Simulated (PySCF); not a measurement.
**C$_{6}$H$_{12}$N$_{2}$OSi (SMILES C[C@](CC#N)(CC=O)[SiH2]N): density, localisation and related maps**

Input

```
{"job": {"kind": "nmr", "xc": "PBE0", "basis": "pcSseg-1"}, "charge": 0, "multiplicity": 1}
C     -1.657052     0.670188    -0.481639
C     -0.349497    -0.076379    -0.232683
C     -0.418716    -1.453248    -0.919888
C     -1.442805    -2.287858    -0.351570
N     -2.257458    -2.935090     0.125246
C     -0.185781    -0.297952     1.273574
C      0.186517     0.951906     1.990177
O      0.755068     1.881337     1.481571
Si     1.121265     0.915495    -0.980840
N      2.561873     0.319595    -0.236152
H     -2.513981     0.105845    -0.109692
H     -1.642121     1.637682     0.015718
H     -1.799308     0.843359    -1.546688
H     -0.631563    -1.323942    -1.984103
H      0.540166    -1.970935    -0.825103
H      0.635571    -1.001401     1.455248
H     -1.085028    -0.731928     1.720609
H     -0.071326     0.975576     3.065734
H      0.835106     2.344491    -1.059553
H      1.264265     0.412257    -2.359332
H      3.410763     0.452815    -0.762079
H      2.733631     0.587573     0.720594
```

Command:

```sh
OMP_NUM_THREADS=1 python probes_run.py task.json out
```

Geometry: GFN2-xTB.

These are results of PySCF 2.14.0, PBE0/pcSseg-1, SCF density, gas phase, non-relativistic, not measurements.

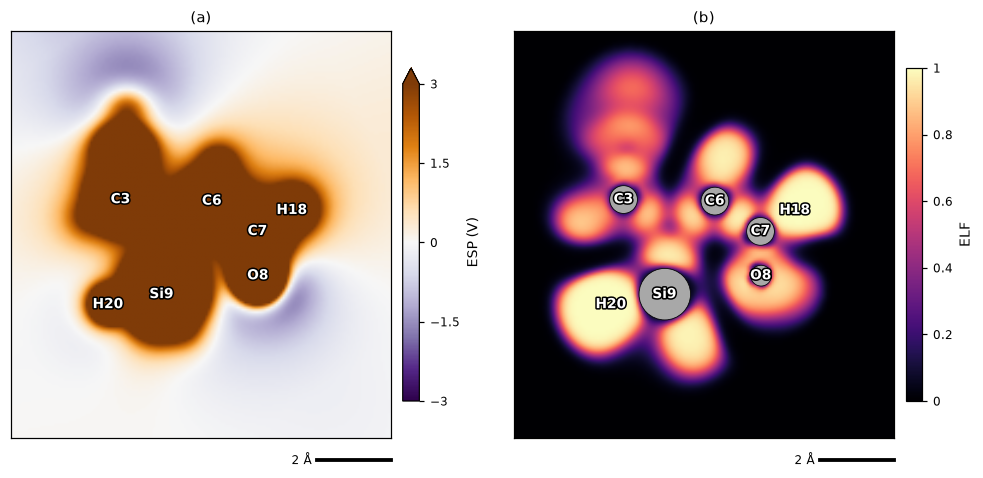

Figure 1. (a) electrostatic potential; (b) ELF on the plane of atoms O8, C7 and H18. Grey discs cover the atomic cores in the ELF map.

### Interpret the plot.

The plane passes through C, O, Si and H nuclei. C–O (1.20 Å): the ELF peaks at about 0.85 between the atoms; a short, multiple covalent bond. C–C (1.49 Å): the ELF peaks at about 0.95 between the atoms; a shared electron pair. The ELF also peaks beside O8, away from the bonds: lone-pair regions. In this plane, outside the dense part of the molecule, the potential is most negative (−1.5 V) near N5, which lies off the plane.

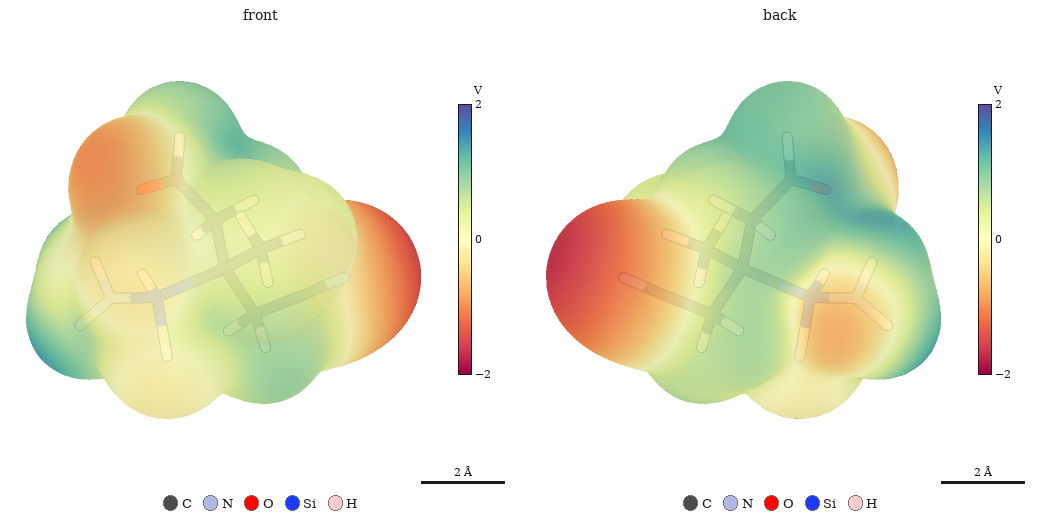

Figure 2. The molecular electrostatic potential painted on the density surface at 0.001 e/bohr³, seen from the front and from behind; the colour scale runs from red (negative) to blue (positive).

### Describe the electrostatic potential map.

The most negative region (about −1.7 V) lies over N5, the most positive (about +1.4 V) over C7, H21 and H22. N5 is a likely acceptor of a hydrogen bond.

Timing: the PBE0/pcSseg-1 NMR shielding run behind this (22 atoms in its input) took 2.1 min on one thread of Arm Neoverse N1, with a peak memory of 1.1 GiB. The host was shared with other jobs, which can slow a run.
